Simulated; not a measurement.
# ZnHg: from a guess to a relaxed structure, part 2 of 2

Aim: relax a trial structure of ZnHg and see where it ends.

DFT PBE, scalar-relativistic, plane waves, PAW. The steps go on from the part before.

## Step 4: Full relaxation

The end of the coarse run is made exact in the group found at a tolerance of 0.06 Å and reduced to its primitive cell.

input.yaml reads:

```yaml
crystal:
  lattice:
    - [0.0, 2.8289437365, 2.8289437365]
    - [2.8289437365, 0.0, 2.8289437365]
    - [2.8289437365, 2.8289437365, 0.0]
  atoms:
    - { symbol: Zn, position: [0.0, 0.0, 0.0] }
    - { symbol: Hg, position: [0.5, 0.5, 0.5] }
basis:
  ecutwfc: 420
kpoints:
  mp_grid: { grid: [18, 18, 18] }
hamiltonian:
  xc: pbe
scf:
  occupations: { method: gaussian, width: 0.1 }
output:
  forces: true
  stress: true
  eigenvalues: true
  write_density: true
  write_potential: true
  elf: true
  volumetric_format: npy
relax:
  adjacent_minimum: "off"
  f_tol: 0.01
  max_steps: 80
  cell: { stress_tol: 0.05 }
```

The run is started by

```bash
> dft run input.yaml --threads 1 --pin off --max-ram 2048MiB --backend cpu --events-out ev --progress --plain --runs-dir out
```

Output, shortened:

```text
Warning: RAYON_NUM_THREADS=1 ignored (pool sized by the plan → 1); use --threads N
[...]
Pseudopotentials: kind: paw
Pseudopotential: Zn, paw, valence charge 12, recommended cutoff 420 eV (normal), Zn.paw
Pseudopotential: Hg, paw, valence charge 20, recommended cutoff 420 eV (normal), Hg.paw
Functional definition: PBE
[...]
Crystal: 2 atoms, lattice volume = 45.280 Å³
Basis set: ecut = 420 eV, 893 PW (Γ), exchange–correlation on 54×54×54 points (8 copies of the dense FFT grid, shifted against one another)
Bands: 20, of which v1, the nominal top of the filled ones, is band 16 counted from 1 (15 counted from 0)
Symmetry: 48 space group operations
Space group: Fm-3m (ITA 225), of the structure as read, at distance tolerance 3.6e-5 Å
k-points: 195 of 5832
[...]
SCF iter   1: F=—  HF=-17132.255545 eV  |F-HF|=—  |Δ(HF+E_count)|=         —  Δρ=1.79e-3  dr2=8.77e-4  ethr=1.77e-3  ⟨swp⟩=5.1  Hψ=16447  notcnv=0
[...]
       -0.001166       0.000000       0.000000
        0.000000      -0.001166       0.000000
        0.000000       0.000000      -0.001166
  P = ⅓ Tr σ = -0.0012 GPa (-0.012 kbar)
--- Band table (eV; the first three rows and the last of 195) ---
  k-point 0: bands = ["-104.1743", "-52.6014", "-52.6014", "-52.6014", "2.2685", "3.0076", "3.0076", "3.3661", "3.3661", "3.3661", "4.5086", "4.5086", "4.5086", "4.9331", "4.9331", "15.8030", "15.8030", "15.8030", "17.6400", "20.2570"]
[...]
--- Relaxed structure (2 steps of the walk, 2 accepted, 1 SCFs on fresh bases) ---
  F+E_penalty+E_count = -17132.25625297 eV   max|allowed force component| = 1.785e-29 eV/Å   (the final SCF, on the basis selected at the relaxed cell)
  cell:  # Å, volume = 45.0952 Å³
    - [2.038196454086346e-34, 2.825096504391238, 2.825096504391238]
    - [2.825096504391238, 0.0, 2.825096504391238]
    - [2.825096504391238, 2.825096504391238, 8.152642893561054e-34]
  atoms:
    - { symbol: Zn, position: [1.551290040324163e-37, -4.210644395165586e-37, -5.097095846779393e-37] }
    - { symbol: Hg, position: [0.5, 0.5, 0.5] }
```

Wall time 30 s (1 thread of Arm Neoverse V1, shared host); peak memory 0.44 GiB.

The steps of the relaxation:

```
step  E - E(step 1) (eV/cell)  largest force component (eV/Å)  pressure (GPa)  volume (Å³)
   1                   0.0000                          0.0000           -0.16        45.28
   2                  -0.0002                          0.0000            0.00        45.10
   3                  -0.0001                          0.0000            0.00        45.10
```

Step 1 is the start. Step 3 repeats the geometry before it on a plane-wave basis chosen anew for that cell, so its energy need not be comparable with the rows above.

Lengths and angles in the start's conventional setting:

|  | before | after | change |
| --- | --- | --- | --- |
| a (Å) | 5.658 | 5.650 | -0.1 % |
| b (Å) | 5.658 | 5.650 | -0.1 % |
| c (Å) | 5.658 | 5.650 | -0.1 % |
| volume (Å³/atom) | 22.64 | 22.55 | -0.4 % |
| shortest distance (Å) | 2.829 | 2.825 | -0.1 % |
| space group (0.01 Å) | Fm-3m | Fm-3m | same |

Forces and stress were held to the start's 48 operations: a distortion of lower symmetry was not tested.

Axes a, b and c in the maps are those of this run's conventional cell (a, b, c = 5.650, 5.650, 5.650 Å).

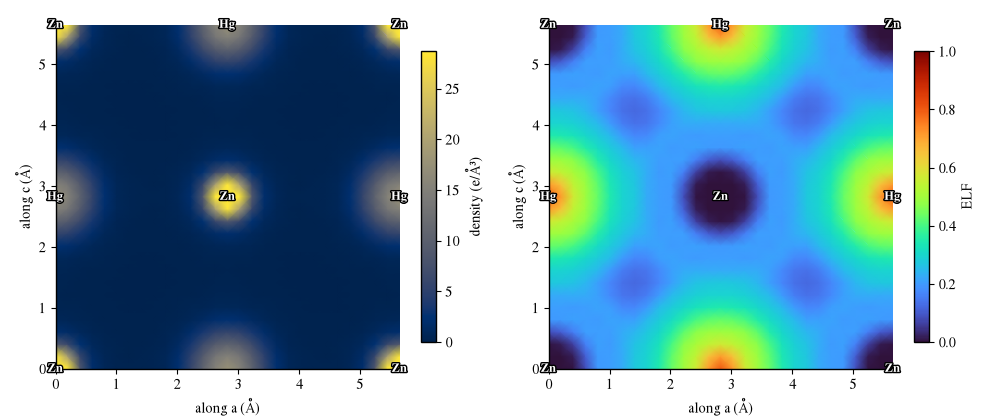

Density (left) and ELF (right) in a lattice plane of the grid's cell (edges 5.65 and 5.65 Å, at 0.000 of the third edge), which holds Zn and Hg. Only atoms in the plane are labelled; the density scale stops at 28.68 e/Å³. Both are smooth fields of the valence electrons: close to the nuclei they are not physical.

## Step 5: Changed: ecutwfc 22.0 Ry

Edit input.yaml of step 4 so:

```diff
@@ -9,3 +9,3 @@
 basis:
-  ecutwfc: 420
+  ecutwfc: "22.0 Ry"
 kpoints:
@@ -18,8 +18,4 @@
   forces: true
+  eigenvalues: true
   stress: true
-  eigenvalues: true
-  write_density: true
-  write_potential: true
-  elf: true
-  volumetric_format: npy
 relax:
```

The run is started by

```bash
> dft run input.yaml --threads 1 --pin off --max-ram 2048MiB --backend cpu --events-out ev --progress --plain --runs-dir out
```

Output, shortened:

```text
Warning: basis.ecutwfc = 299.325248705868 eV is below the records' recommended 420 eV, and the density's cutoff is lower with it unless basis.ecutrho_ratio is high enough to keep the records' density cutoff: compare with a run at a higher cutoff
Warning: RAYON_NUM_THREADS=1 ignored (pool sized by the plan → 1); use --threads N
[...]
[... 4 set-up lines as earlier in the session ...]
[...]
Crystal: 2 atoms, lattice volume = 45.280 Å³
Basis set: ecut = 299.325248705868 eV, 531 PW (Γ), exchange–correlation on 48×48×48 points (8 copies of the dense FFT grid, shifted against one another)
Bands: 20, of which v1, the nominal top of the filled ones, is band 16 counted from 1 (15 counted from 0)
[... 2 set-up lines as earlier in the session ...]
k-points: 195 of 5832
[...]
Fermi energy:    10.908827 eV
[...]
--- Forces (eV/Å), atoms counted from 1 ---
  atom   1  Zn    -0.00000000     0.00000000     0.00000000
  atom   2  Hg     0.00000000     0.00000000     0.00000000
[...]
--- Stress (GPa, compression-positive) ---
       -0.026004       0.000000      -0.000000
       -0.000000      -0.026004       0.000000
        0.000000       0.000000      -0.026004
  P = ⅓ Tr σ = -0.0260 GPa (-0.260 kbar)
--- Band table (eV; the first three rows and the last of 195) ---
  k-point 0: bands = ["-104.3423", "-52.7355", "-52.7355", "-52.7355", "2.2332", "2.8922", "2.8922", "3.2394", "3.2394", "3.2394", "4.3670", "4.3670", "4.3670", "4.7806", "4.7806", "15.7431", "15.7431", "15.7431", "17.5373", "20.1848"]
[...]
--- Relaxed structure (1 steps of the walk, 1 accepted, 1 SCFs on fresh bases) ---
  F+E_penalty+E_count = -17132.02498568 eV   max|allowed force component| = 3.320e-29 eV/Å   (the final SCF, on the basis selected at the relaxed cell)
  cell:  # Å, volume = 45.2796 Å³
    - [0.0, 2.8289437365, 2.8289437365]
    - [2.8289437365, 0.0, 2.8289437365]
    - [2.8289437365, 2.8289437365, 0.0]
  atoms:
    - { symbol: Zn, position: [0.0, 0.0, 0.0] }
    - { symbol: Hg, position: [0.5, 0.5, 0.5] }
```

It took 12 s on 1 thread of Arm Neoverse V1, shared host; peak memory 0.38 GiB.

```tsv
run	ending	energy change	pressure (GPa)	gap (eV)	force (eV/Å)	cycles	time
step 4	converged	0	0.0	0.00	0.00	-	30 s
variant	converged	+115.6 meV/atom	0.0	0.00	0.00	-	12 s
```

Changing the cutoff moves the energy by +115.6 meV/atom, and the final volume goes from 45.10 to 45.28 Å³. The lower cutoff gives the higher energy: the smaller basis describes the state less well. The log warns that the cutoff is under what these potentials recommend, so the shift is basis error. These settings are too coarse to quote as the system's properties.

## Step 6: Results

What follows sums up all 2 parts. Changes of volume or cell count from the first structure of part 1.

| quantity | value |
| --- | --- |
| symmetry at the end (tolerance 0.05 Å) | space group Fm-3m (No. 225) |
| conventional cell | a = 5.650 Å, b = 5.650 Å, c = 5.650 Å, α = 90.00°, β = 90.00°, γ = 90.00° |
| volume | 22.55 Å³/atom |
| energy over the elements | +0.11 eV/atom |
| gap on the mesh | none (metal) |

What this shows: The space group Fm-3m (No. 225) is kept, and the volume per atom grows by 11.6 % from the first guess. With a positive formation energy it can't be a ground state. No finished test with a distortion of lower symmetry is shown, so the end may be a saddle point. Spin-orbit coupling is left out for Hg.
